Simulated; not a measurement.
**Rf: atomic calculation**

The neutral rutherfordium atom in the configuration [Rn] 5f14 6d0.5 7s2 7p1.5 (open shells shared over both j by 2j + 1). Computed at this level: Dirac Kohn-Sham, PBEsol, spin-unpolarised, spherical densities, finite nucleus (the in-house radial solver).

**Input file**
```
Z 104
configuration [Rn] 5f14 6d0.5 7s2 7p1.5
relativity Dirac
functional pbe_sol,pbe_sol
spin unpolarised
j_filling average
nucleus finite rms 5.9532 fm
c 137.035999084
```

Energies in input and log are in hartree, lengths in bohr (the nuclear radius in fm).

Hardware: 1 CPU thread, shared host.

**The program's output**
```
1s1/2   1   2.0000       -5772.47822651
2s1/2   1   2.0000       -1132.62026386
2p1/2   1   2.0000       -1099.30465652
2p3/2   1   4.0000        -835.15513847
3s1/2   1   2.0000        -296.77465661
3p1/2   1   2.0000        -280.94847260
3p3/2   1   4.0000        -218.17753802
3d3/2   1   4.0000        -193.31117241
3d5/2   1   6.0000        -181.64647685
4s1/2   1   2.0000         -80.94085573
4p1/2   1   2.0000         -73.42916858
4p3/2   1   4.0000         -56.08905262
4d3/2   1   4.0000         -44.28258984
4d5/2   1   6.0000         -41.28182794
4f5/2   1   6.0000         -25.72286116
4f7/2   1   8.0000         -24.87011807
5s1/2   1   2.0000         -19.27464300
5p1/2   1   2.0000         -16.07806668
5p3/2   1   4.0000         -11.42130591
5d3/2   1   4.0000          -6.75236787
5d5/2   1   6.0000          -6.07256811
5f5/2   1   6.0000          -0.84790725
5f7/2   1   8.0000          -0.73797832
6s1/2   1   2.0000          -2.97429733
6p1/2   1   2.0000          -1.97636379
6p3/2   1   4.0000          -1.21689515
6d3/2   1   0.2000          -0.20986464
6d5/2   1   0.3000          -0.16868458
7s1/2   1   2.0000          -0.29515908
7p1/2   1   0.5000          -0.13164577
7p3/2   1   1.0000          -0.07734434
Etot -38704.004496972535
Ekin 51335.08800899764
Encl -103577.57629229897
Eh 14135.046845398812
Exc -596.5630590700222
err 2.4189493294792724e-09
it 15
```

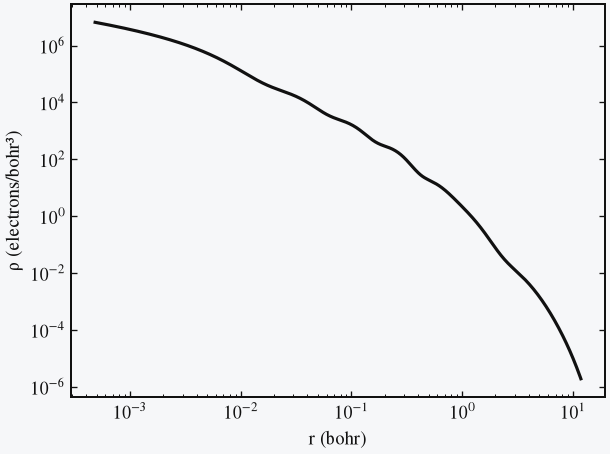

*The electron density ρ(r) on a logarithmic scale.*

The density falls from 6.5×10⁶ electrons/bohr³ at the inner end (r = 0.00048 bohr) to 0.001 at r = 5.35 bohr, a common measure of the size of an atom or ion. The highest occupied orbital, 7p3/2 (⟨r⟩ = 4.95 bohr, −2.10 eV), is also the most diffuse and sets the fall-off far out: over the last part drawn ln ρ falls by 0.93 per bohr, against 2√(−2ε) = 0.79 for the pure exponential. The steps in the slope mark the shells; the radial density has its minima at 0.015, 0.061, 0.17 and 0.49 bohr.

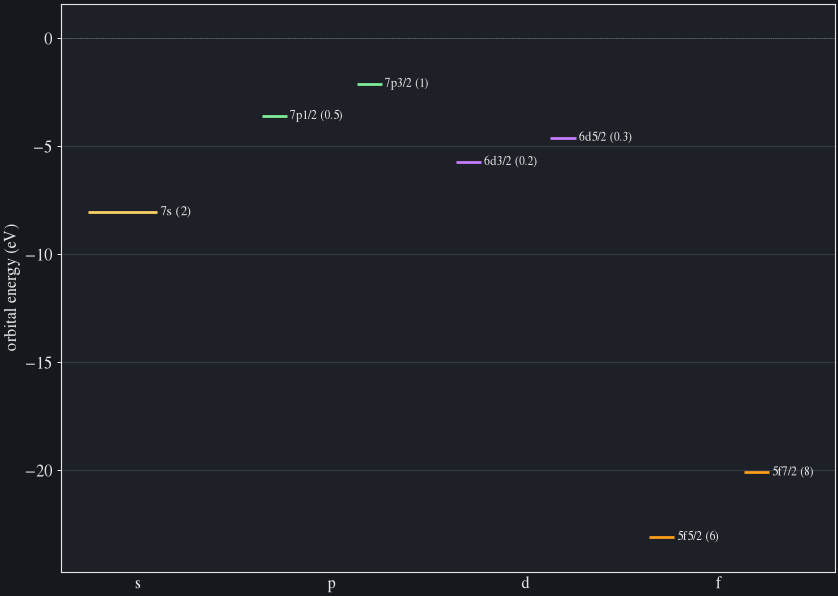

*The outer levels are drawn (occupations in brackets, the lower j at the left of each column).*

The highest occupied level is 7p3/2 at −2.10 eV. The highest 4 occupied levels, from the top down, are 7p3/2 (−2.10 eV), 7p1/2 (−3.58 eV), 6d5/2 (−4.59 eV), 6d3/2 (−5.71 eV). Spin-orbit splittings: 7p 1.48 eV, 6d 1.12 eV, 5f 2.99 eV.

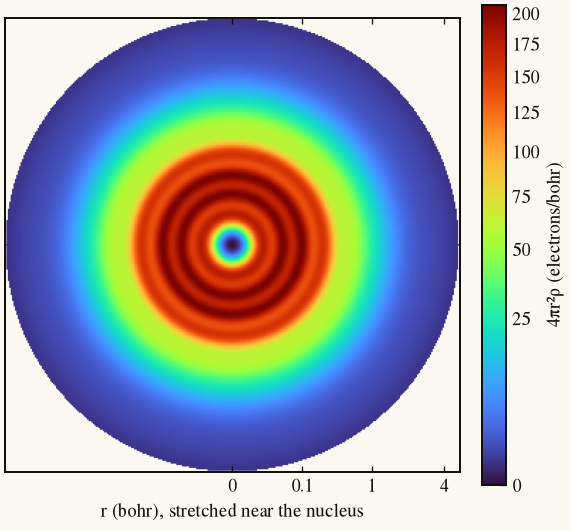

*The radial density 4πr²ρ as a disc about the nucleus, with the radius drawn as r to the power 0.3.*

There are 5 maxima, at r = 0.00679, 0.0350, 0.0990, 0.239 and 0.540 bohr, parted by minima at 0.0151, 0.0613, 0.173 and 0.491 bohr, inside which lie 2.2, 10.7, 30.4 and 64.1 electrons. The outermost maximum rises little above the minimum before it. The configuration has 7 principal shells, so not every shell has a maximum of its own.

**Key numbers**

```tsv
quantity	value
outcome	converged
total energy	−38704.0045 hartree
kinetic energy	51335.0880 hartree
electron–nucleus energy	−103577.5763 hartree
Hartree energy	14135.0468 hartree
exchange–correlation energy	−596.563059 hartree
radius at density 0.001 e/bohr³	5.35 bohr
SCF iterations	15
```

Run time: the run behind this needed 0.22 s (wall time) on one thread (processor not recorded).
